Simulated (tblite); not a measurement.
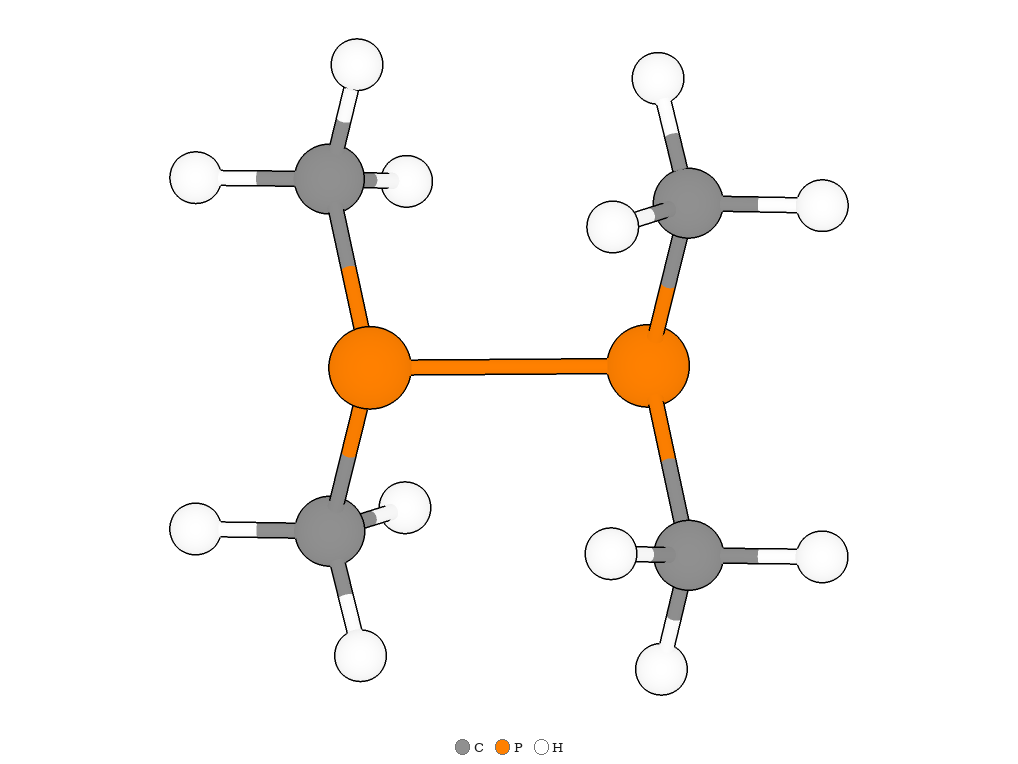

(Drawn from a calculation with tblite.)

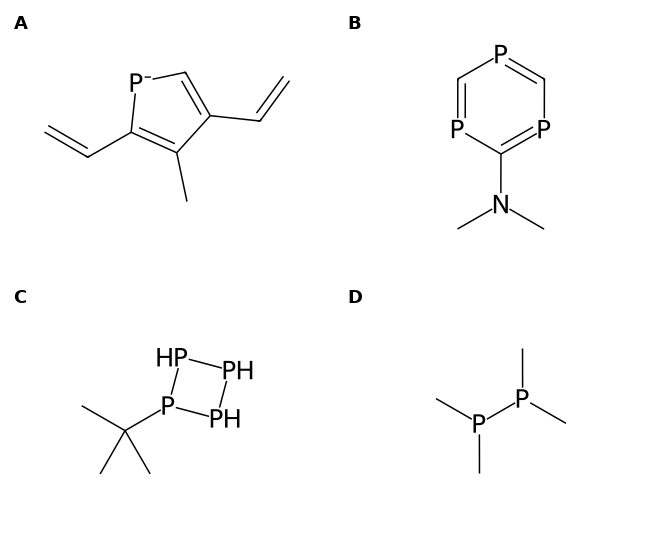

> Which structural formula matches the 3D model?

D, `CP(C)P(C)C`.

Timing: 4 timed runs behind this (inputs of 17 to 20 atoms) took 0.63 to 1.4 s of wall time each, on one thread of various Arm Neoverse processors. The hosts were shared with other jobs.
